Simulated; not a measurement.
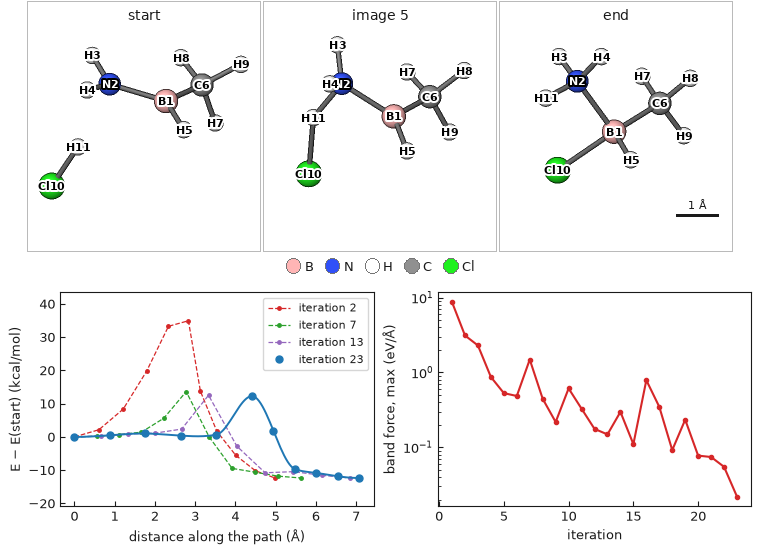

NEB run on CH₇BClN. Images are numbered from 0 (start) to 10 (end). The plot follows the band through its iterations. Style: ball-and-stick. Shown from a free direction.

The calculation used RKS BLYP-D4/6-31G* in the program. Run with 9 movable images; climbing image; force threshold 0.05 eV/Å; iteration limit 60; starting path through a guess of the saddle point.

Q: Judge this run.

A: The run is converged, with reservations. The band converged in 23 iterations. The largest component of the band force went from 8.7 to 0.022 eV/Å. The climbing image converged on the top of the path. Its vibrational analysis gives one imaginary mode (786i cm⁻¹), as a transition state must have. The first iteration put the highest image at 71.2 kcal/mol. The highest point, image 5, lies 12.3 kcal/mol above the start and 24.6 kcal/mol above the end; the end is at −12.4 kcal/mol relative to the start.

Wall time of the runs: BLYP-D4/6-31G* vibrational analysis, 76 s; BLYP-D4/6-31G* path search (11 atoms), 6.3 min. They ran on one thread of AMD EPYC 7B13 (Zen 3). The times give a sense of scale, and aren't a controlled comparison. The hosts were shared, so the times are rough. The program was a development build.
